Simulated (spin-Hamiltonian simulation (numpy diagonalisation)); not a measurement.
# Magnetometry of isolated spins: Gd³⁺

Computed from a spin Hamiltonian for Gd³⁺ in a powder, as isolated centres without exchange between them. Spin S = 7/2; g = 1.9921; D = −2600 MHz; E = −260 MHz. χ is taken as moment over field at 0.5 T.

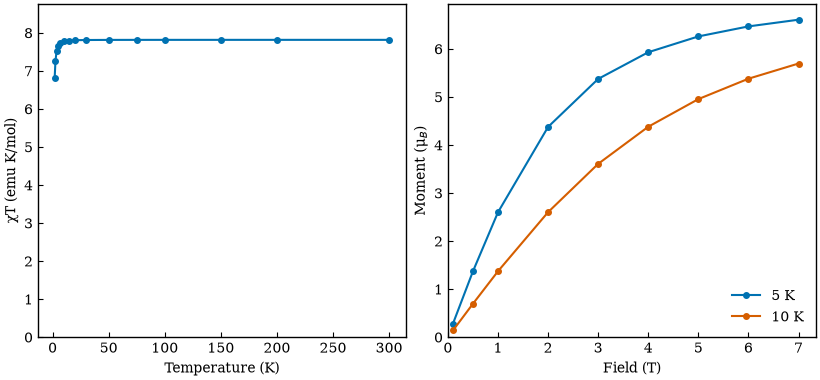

At 300 K χT is 7.816 emu K/mol, an effective moment of 7.91 μ_B. Free spins with S = 7/2 and these g values give the same: N_A μ_B² g² S(S + 1)/3k_B = 7.816. On cooling to 1.8 K it falls by 13 %. The field of 0.5 T used here begins to saturate the spins at such temperatures, which accounts for it. At 5 K and 7 T the moment is 6.61 μ_B, short of g S = 6.97 μ_B, as the temperature still disorders the spins.
